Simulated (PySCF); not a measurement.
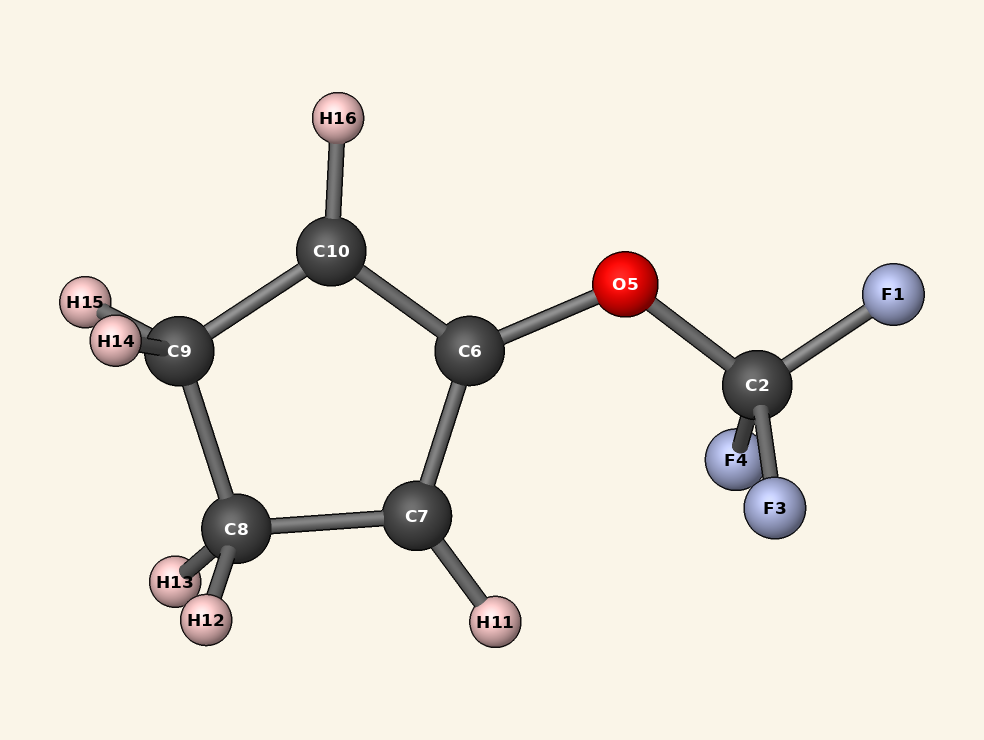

The questions are on isotropic NMR shieldings of the C atoms. State: charge +1, singlet. Computed geometry: GFN2-xTB optimisation. No frequency run is at hand to confirm it as a minimum. Level of theory: GIAO PBE0/pcSseg-1 NMR shielding, non-relativistic, gas phase (PySCF 2.14.0).

Give the isotropic NMR shieldings of the C atoms atom by atom.

| atom | σ (ppm) |
| --- | --- |
| C2 | 57.5 |
| C6 | 16.5 |
| C7 | −41.6 |
| C8 | 131.8 |
| C9 | 132.9 |
| C10 | −48.3 |

The PBE0/pcSseg-1 NMR shielding run behind this (16 atoms in its input) took 86 s (wall time) on one thread (processor not recorded).
